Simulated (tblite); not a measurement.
**CH₁₀Ge₃: geometry relaxation**

The run: geometry relaxation of CH₁₀Ge₃. Method and program: GFN2-xTB geometry optimisation, gas phase (tblite 0.8.0).

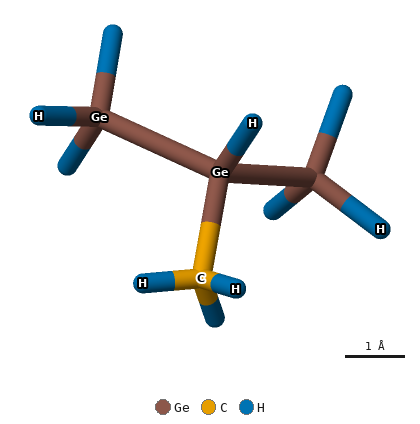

Figure 1. The structure as given in the input (stick view, seen at a tilt). Sticks mark near contacts. Bond lengths as drawn: C–Ge 1.94 Å, C–H 1.02 to 1.04 Å, Ge–Ge 2.38 to 2.40 Å and Ge–H 1.49 to 1.54 Å.

The input:
```
{"job": {"kind": "relax", "xc": "GFN2-xTB", "basis": "xTB"}, "charge": 0, "multiplicity": 1}
Ge     0.871478    -0.426639    -0.251553
C     -0.328795    -1.454141    -1.375097
Ge     1.556839     1.519897    -1.436780
Ge    -0.269050     0.201311     1.762006
H      2.070453    -1.255040     0.085209
H      0.207522    -2.212197    -1.850420
H     -1.050347    -1.899204    -0.785104
H     -0.749198    -0.842822    -2.071686
H      2.744654     2.155551    -0.710336
H      1.965180     1.167124    -2.831461
H      0.414919     2.510073    -1.486606
H     -0.729327    -1.067598     2.497743
H     -1.453173     1.041090     1.419819
H      0.668899     0.959706     2.650942
```

The first line tells a small driver script what to run in tblite; the rest is the geometry in Å.

Machine: 1 CPU thread, shared host.

Run as:
```bash
OMP_NUM_THREADS=1 python <driver script> task.json out
```

What the program printed:
```
step      E/eV     max force
  0    -353.70672    2.762
  1    -353.89498    0.865
  2    -353.94135    0.463
  3    -353.95942    0.289
  4    -353.97276    0.395
  5    -353.99139    0.565
  6    -354.00814    0.509
  7    -354.02162    0.260
  8    -354.02988    0.196
  9    -354.03433    0.171
 10    -354.03816    0.207
 11    -354.04164    0.158
 12    -354.04410    0.143
 13    -354.04571    0.086
 14    -354.04662    0.097
 15    -354.04718    0.078
 16    -354.04773    0.080
 17    -354.04834    0.068
 18    -354.04897    0.093
 19    -354.04949    0.088
 20    -354.04990    0.058
 21    -354.05033    0.056
 22    -354.05085    0.065
 23    -354.05137    0.078
 24    -354.05179    0.056
 25    -354.05216    0.066
 26    -354.05263    0.097
 27    -354.05323    0.097
 28    -354.05382    0.077
 29    -354.05427    0.058
 30    -354.05467    0.077
 31    -354.05526    0.132
 32    -354.05628    0.179
 33    -354.05773    0.182
 34    -354.05918    0.112
 35    -354.06016    0.077
 36    -354.06074    0.071
 37    -354.06127    0.097
 38    -354.06187    0.094
 39    -354.06237    0.064
 40    -354.06270    0.052
 41    -354.06296    0.050
 42    -354.06327    0.055
 43    -354.06365    0.069
 44    -354.06401    0.056
 45    -354.06426    0.031
 46    -354.06439    0.031
 47    -354.06455    0.037
 48    -354.06486    0.064
 49    -354.06536    0.086
 50    -354.06596    0.081
 51    -354.06635    0.050
 52    -354.06657    0.053
 53    -354.06679    0.062
 54    -354.06709    0.064
 55    -354.06767    0.085
 56    -354.06853    0.086
 57    -354.06925    0.088
 58    -354.07015    0.084
 59    -354.07122    0.088
 60    -354.07238    0.079
 61    -354.07309    0.080
 62    -354.07224    0.157
 63    -354.07385    0.074
 64    -354.07416    0.049
 65    -354.07502    0.049
 66    -354.07546    0.052
 67    -354.07592    0.049
 68    -354.07630    0.043
 69    -354.07651    0.031
 70    -354.07670    0.025
 71    -354.07691    0.025
 72    -354.07700    0.030
 73    -354.07713    0.029
 74    -354.07723    0.022
 75    -354.07728    0.013
 76    -354.07731    0.010
 77    -354.07733    0.012
 78    -354.07737    0.016
 79    -354.07742    0.018
 80    -354.07748    0.021
 81    -354.07755    0.024
 82    -354.07761    0.026
 83    -354.07768    0.024
 84    -354.07774    0.017
 85    -354.07777    0.009
 86    -354.07778    0.008
 87    -354.07779    0.010
 88    -354.07781    0.013
 89    -354.07783    0.017
 90    -354.07786    0.015
 91    -354.07790    0.017
 92    -354.07793    0.017
 93    -354.07797    0.021
 94    -354.07803    0.024
 95    -354.07810    0.025
 96    -354.07816    0.020
 97    -354.07821    0.016
 98    -354.07825    0.019
 99    -354.07828    0.017
100    -354.07832    0.019
101    -354.07837    0.016
102    -354.07840    0.013
103    -354.07841    0.010
104    -354.07842    0.009
105    -354.07843    0.009
106    -354.07843    0.007
```

Trajectory as extended XYZ (Å, eV, eV/Å), 8 of the 28 frames kept, from step=0 to step=106:
```
14
Properties=species:S:1:pos:R:3:forces:R:3 step=0 energy=-353.70672
Ge    0.8715   -0.4266   -0.2516    0.0960   0.7740   0.5130
C    -0.3288   -1.4541   -1.3751    1.5370  -0.1370   1.1590
Ge    1.5568    1.5199   -1.4368    0.2110  -0.1230   0.4940
Ge   -0.2690    0.2013    1.7620    0.3840  -0.7090  -0.2060
H     2.0705   -1.2550    0.0852    0.2250  -0.2120   0.0630
H     0.2075   -2.2122   -1.8504    0.7910  -1.2220  -0.9140
H    -1.0503   -1.8992   -0.7851   -1.6120  -0.8790   1.0780
H    -0.7492   -0.8428   -2.0717   -1.2700   1.5620  -1.8910
H     2.7447    2.1556   -0.7103   -0.3560   0.0360  -0.4110
H     1.9652    1.1671   -2.8315    0.0500   0.2380  -0.0960
H     0.4149    2.5101   -1.4866    0.2930   0.0100  -0.1110
H    -0.7293   -1.0676    2.4977    0.0140   0.5630  -0.0730
H    -1.4532    1.0411    1.4198   -0.1160   0.0600   0.2330
H     0.6689    0.9597    2.6509   -0.2460   0.0380   0.1620
14
Properties=species:S:1:pos:R:3:forces:R:3 step=16 energy=-354.04773
Ge    0.8856   -0.4367   -0.2441   -0.0040   0.0130   0.0090
C    -0.3327   -1.5098   -1.3932    0.0090   0.0120   0.0090
Ge    1.6054    1.5187   -1.4300    0.0000  -0.0390   0.0340
Ge   -0.2382    0.1728    1.7846    0.0240  -0.0440  -0.0420
H     2.1019   -1.2950    0.1059   -0.0710   0.0280  -0.0220
H     0.1951   -2.2894   -1.9356    0.0370   0.0240   0.0070
H    -1.1137   -1.9786   -0.7991    0.0150  -0.0070   0.0120
H    -0.8096   -0.8558   -2.1205   -0.0190  -0.0120   0.0030
H     2.7538    2.2652   -0.8195    0.0140  -0.0070  -0.0160
H     2.0019    1.2654   -2.8538    0.0240   0.0050  -0.0290
H     0.5081    2.5395   -1.5245   -0.0040   0.0150  -0.0140
H    -0.7677   -0.9932    2.5680    0.0020  -0.0010   0.0170
H    -1.4456    1.0227    1.5210   -0.0330   0.0190   0.0120
H     0.5757    0.9714    2.7574    0.0050  -0.0060   0.0210
14
Properties=species:S:1:pos:R:3:forces:R:3 step=32 energy=-354.05628
Ge    0.8468   -0.3907   -0.2449   -0.1500  -0.0140  -0.0980
C    -0.3382   -1.5065   -1.3948    0.0700   0.0300   0.0520
Ge    1.6239    1.5287   -1.4560    0.0130   0.0090   0.0100
Ge   -0.2621    0.1766    1.8032   -0.0150  -0.0200   0.0240
H     2.0339   -1.2735    0.1028    0.0590  -0.0050   0.0290
H     0.2593   -2.2246   -1.9503   -0.0370  -0.0160  -0.0210
H    -1.0638   -2.0493   -0.7940    0.0330  -0.0310   0.0130
H    -0.8868   -0.8978   -2.1090    0.0130   0.0520   0.0100
H     2.7912    2.2493   -0.8441   -0.0150  -0.0180  -0.0140
H     2.0347    1.2500   -2.8741    0.0030  -0.0170   0.0160
H     0.5579    2.5805   -1.5812    0.0070   0.0070  -0.0030
H    -0.7667   -1.0149    2.5705    0.0260   0.0140  -0.0190
H    -1.4854    1.0247    1.6050    0.0010   0.0150  -0.0020
H     0.5753    0.9446    2.7837   -0.0090  -0.0060   0.0030
14
Properties=species:S:1:pos:R:3:forces:R:3 step=48 energy=-354.06486
Ge    0.7877   -0.3406   -0.2525    0.0300  -0.0570   0.0020
C    -0.3372   -1.5110   -1.3983    0.0260   0.0210   0.0250
Ge    1.6287    1.5355   -1.4832    0.0010   0.0150  -0.0220
Ge   -0.3035    0.1823    1.8164   -0.0160   0.0340   0.0280
H     2.0028   -1.1786    0.1447   -0.0260   0.0100  -0.0180
H     0.2855   -2.1313   -2.0377   -0.0050   0.0100  -0.0070
H    -0.9607   -2.1606   -0.7897    0.0090  -0.0250   0.0090
H    -0.9887   -0.9160   -2.0332   -0.0150   0.0220   0.0000
H     2.8261    2.1933   -0.8645    0.0010   0.0100   0.0060
H     2.0661    1.1824   -2.8767   -0.0140   0.0010   0.0070
H     0.6350    2.6486   -1.6682    0.0140  -0.0170   0.0000
H    -0.7548   -1.0490    2.5490   -0.0220   0.0000  -0.0070
H    -1.5359    1.0383    1.7080    0.0270  -0.0290  -0.0080
H     0.5688    0.9039    2.8028   -0.0080   0.0040  -0.0120
14
Properties=species:S:1:pos:R:3:forces:R:3 step=60 energy=-354.07238
Ge    0.8207   -0.3511   -0.2266   -0.0050  -0.0560  -0.0210
C    -0.3264   -1.4890   -1.3750    0.0000   0.0110   0.0030
Ge    1.6356    1.5151   -1.4894    0.0390   0.0500  -0.0030
Ge   -0.3168    0.1736    1.8190    0.0000  -0.0340   0.0430
H     2.0377   -1.2012    0.1345   -0.0310   0.0230   0.0160
H     0.2619   -1.9798   -2.1471   -0.0220   0.0120   0.0130
H    -0.8292   -2.2522   -0.7846    0.0130   0.0060  -0.0330
H    -1.0849   -0.8788   -1.8623   -0.0070  -0.0360   0.0100
H     2.8373    2.1882   -0.8960    0.0140   0.0050   0.0090
H     2.0618    1.1437   -2.8800   -0.0020  -0.0240  -0.0090
H     0.6525    2.6319   -1.6948   -0.0270  -0.0160   0.0180
H    -0.8224   -1.0419    2.5529    0.0360   0.0490  -0.0500
H    -1.5359    1.0339    1.6452    0.0100   0.0070  -0.0070
H     0.5282    0.9048    2.8210   -0.0170   0.0030   0.0090
14
Properties=species:S:1:pos:R:3:forces:R:3 step=76 energy=-354.07731
Ge    0.8241   -0.3427   -0.2171    0.0020   0.0060  -0.0050
C    -0.3265   -1.4758   -1.3643    0.0010   0.0010  -0.0070
Ge    1.6596    1.5072   -1.4937    0.0020  -0.0020  -0.0010
Ge   -0.3245    0.1839    1.8209    0.0020   0.0020  -0.0100
H     2.0290   -1.2003    0.1548   -0.0010  -0.0040   0.0060
H     0.2197   -1.8165   -2.2406    0.0000  -0.0070   0.0020
H    -0.6803   -2.3466   -0.8181    0.0010  -0.0080  -0.0040
H    -1.1939   -0.9143   -1.7051   -0.0010   0.0030   0.0090
H     2.8696    2.1877   -0.9253   -0.0010  -0.0020   0.0060
H     2.0676    1.0920   -2.8784    0.0030   0.0070  -0.0040
H     0.6699    2.6152   -1.7127   -0.0060  -0.0010   0.0060
H    -0.8428   -1.0417    2.5170   -0.0030   0.0040   0.0030
H    -1.5383    1.0456    1.6215   -0.0010   0.0030   0.0060
H     0.4868    0.9034    2.8577    0.0020   0.0000  -0.0070
14
Properties=species:S:1:pos:R:3:forces:R:3 step=92 energy=-354.07793
Ge    0.8292   -0.3549   -0.2225   -0.0050   0.0070   0.0050
C    -0.3265   -1.4851   -1.3661   -0.0020   0.0030   0.0020
Ge    1.6620    1.5034   -1.4877   -0.0050   0.0070  -0.0070
Ge   -0.3217    0.1910    1.8078    0.0020   0.0090  -0.0020
H     2.0253   -1.2163    0.1635    0.0150  -0.0070  -0.0010
H     0.2102   -1.8176   -2.2510   -0.0030  -0.0060  -0.0030
H    -0.6731   -2.3607   -0.8228    0.0050  -0.0050  -0.0030
H    -1.1984   -0.9209   -1.6900   -0.0080  -0.0030  -0.0090
H     2.8638    2.1905   -0.9105   -0.0030  -0.0010   0.0080
H     2.0715    1.1205   -2.8810    0.0030  -0.0090  -0.0010
H     0.6555    2.6001   -1.6873    0.0010   0.0060   0.0070
H    -0.8460   -1.0240    2.5158   -0.0090  -0.0100   0.0060
H    -1.5296    1.0615    1.6110    0.0010   0.0010  -0.0020
H     0.4979    0.9097    2.8375    0.0080   0.0070   0.0020
14
Properties=species:S:1:pos:R:3:forces:R:3 step=106 energy=-354.07843
Ge    0.8211   -0.3621   -0.2293    0.0040   0.0000  -0.0010
C    -0.3293   -1.5002   -1.3722    0.0010  -0.0010   0.0020
Ge    1.6558    1.5058   -1.4803    0.0000   0.0000   0.0030
Ge   -0.3193    0.1985    1.8030   -0.0010  -0.0020   0.0020
H     2.0228   -1.2194    0.1552   -0.0020   0.0040  -0.0050
H     0.2016   -1.8112   -2.2685    0.0030  -0.0010  -0.0020
H    -0.6474   -2.3901   -0.8349   -0.0010  -0.0030   0.0000
H    -1.2186   -0.9531   -1.6777   -0.0020   0.0020  -0.0010
H     2.8545    2.1814   -0.8832    0.0040  -0.0010   0.0030
H     2.0773    1.1356   -2.8735   -0.0010  -0.0010  -0.0010
H     0.6583    2.6123   -1.6715   -0.0040  -0.0020   0.0000
H    -0.8588   -1.0021    2.5263    0.0020   0.0020  -0.0020
H    -1.5155    1.0844    1.6038   -0.0010   0.0030   0.0000
H     0.5175    0.9173    2.8194    0.0000   0.0010   0.0030
```

Results in brief:

- outcome: converged
- total energy: −354.0784 eV
- wall time: 1.9 s
- peak memory: 0.18 GiB

Hardware used: one thread of Arm Neoverse V1. The machine was shared with other jobs.
